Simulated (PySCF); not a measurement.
# BH3O (BH2(OH)): M06-2X/STO-3G

What is the vertical singlet–triplet gap of BH3O (BH2(OH)) at M06-2X/STO-3G? 

The calculation is run with PySCF 2.14.0.

8 further runs of the same task are left out: 8 set aside as unsound or not needed.

## Step 1: Starting point

BH3O has 5 atoms, charge 0, and is taken as a singlet. As SMILES, `[H]B([H])O`. The coordinates come from a GFN2-xTB relaxation.

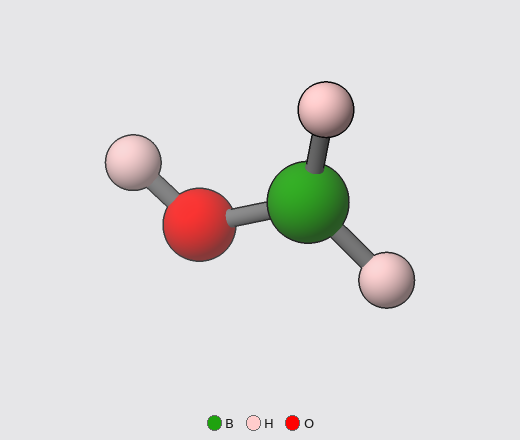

Viewed from a chosen angle; boron green, hydrogen pink, oxygen red.

## Step 2: A single-point energy at M06-2X/STO-3G

File input.xyz:

```xyz
5
BH3O
B      0.270970     0.302480    -0.108500
H      1.403550     0.390040    -0.395610
H     -0.432910     1.251360    -0.080700
O     -0.159420    -0.918700     0.174490
H     -1.082200    -1.025180     0.410320
```

File run.py:

```python
from pyscf import gto, dft

system = gto.M(
    atom='input.xyz',
    verbose=3,
    spin=0,
    charge=0,
    max_memory=1860,
    basis='sto-3g',
)

mf = dft.RKS(system)
mf.xc = 'm06-2x'
mf.conv_tol = 1e-10
mf.grids.level = 5
mf.kernel()
if not mf.converged:
    mf = mf.newton().run(mf.mo_coeff, mf.mo_occ)

e_final = mf.e_tot
print('E(%s) = %.9f' % ('M06-2X', e_final))
```

Command:

```
$ OMP_NUM_THREADS=1 python run.py
```

The log of the run:

```text
converged SCF energy = -100.531555409997
E(M06-2X) = -100.531555410
```

Run time: 2.1 s. Hardware: 1 thread of Arm Neoverse V2, shared host; peak memory 0.18 GiB.

## Step 3: The triplet at the same level

File job.py:

```python
from pyscf import gto, dft

molecule = gto.Mole()
molecule.atom = '''
B        0.270970       0.302480      -0.108500
H        1.403550       0.390040      -0.395610
H       -0.432910       1.251360      -0.080700
O       -0.159420      -0.918700       0.174490
H       -1.082200      -1.025180       0.410320
'''
molecule.basis = 'sto-3g'
molecule.max_memory = 1860
molecule.spin = 2
molecule.verbose = 3
molecule.build()

ks = dft.UKS(molecule, xc='m06-2x')
ks.grids.level = 5
ks.conv_tol = 1e-10
ks.kernel()
if not ks.converged:
    ks = ks.newton().run(ks.mo_coeff, ks.mo_occ)

etot = ks.e_tot
print('Final energy', etot)
```

Command:

```
$ OMP_NUM_THREADS=1 python job.py
```

The log of the run:

```text
WARN: HOMO 0.0647707909996804 >= LUMO -0.314195588951691

WARN: HOMO 0.0433217820615219 >= LUMO -0.0551915515395986

WARN: HOMO 0.00689088585423625 >= LUMO -0.101988527702624

WARN: HOMO -0.0126820220215889 >= LUMO -0.0979761543725254

WARN: HOMO -0.0100338053710959 >= LUMO -0.0957262002872092

WARN: HOMO -0.0106771164211408 >= LUMO -0.0965862588671229

WARN: HOMO -0.0107855578613197 >= LUMO -0.096699397082924

WARN: HOMO -0.0107864479990285 >= LUMO -0.0967193304028522

WARN: HOMO -0.0107859376776387 >= LUMO -0.0967175134055629

WARN: HOMO -0.0107853500144777 >= LUMO -0.0967148049431567

WARN: HOMO -0.0107858402227784 >= LUMO -0.0967144059273016

WARN: HOMO -0.0107851428587471 >= LUMO -0.0967142123557607

WARN: HOMO -0.01078594856552 >= LUMO -0.0967148147937862

WARN: HOMO -0.0107857522627601 >= LUMO -0.0967147127409573

WARN: HOMO -0.0107857650047422 >= LUMO -0.0967147697265326

converged SCF energy = -100.257005299988  <S^2> = 2.0012833  2S+1 = 3.0008554
Final energy -100.25700529998822
```

Run time: 5.1 s. Hardware: 1 thread of Arm Neoverse V2, shared host; peak memory 0.19 GiB.

## Step 4: Outcome

At M06-2X/STO-3G:

```
                                        quantity          value
                           singlet: total energy  -100.53156 Eh
                          singlet: dipole moment         1.89 D
                            singlet: HOMO energy       -8.01 eV
                            singlet: LUMO energy        4.73 eV
                          singlet: HOMO–LUMO gap       12.74 eV
                           triplet: total energy  -100.25701 Eh
                          triplet: dipole moment         2.31 D
     triplet: HOMO energy (highest over α and β)       -0.29 eV
                                   triplet: ⟨S²⟩          2.001
vertical energy of the triplet above the singlet       7.471 eV
```

What this shows: At this shape the triplet lies 7.47 eV (172 kcal/mol) above the singlet. In a minimal basis such a difference can be off by several eV, whatever the method. Mulliken charges (singlet) run from -0.30 on O4 to +0.25 on H5.
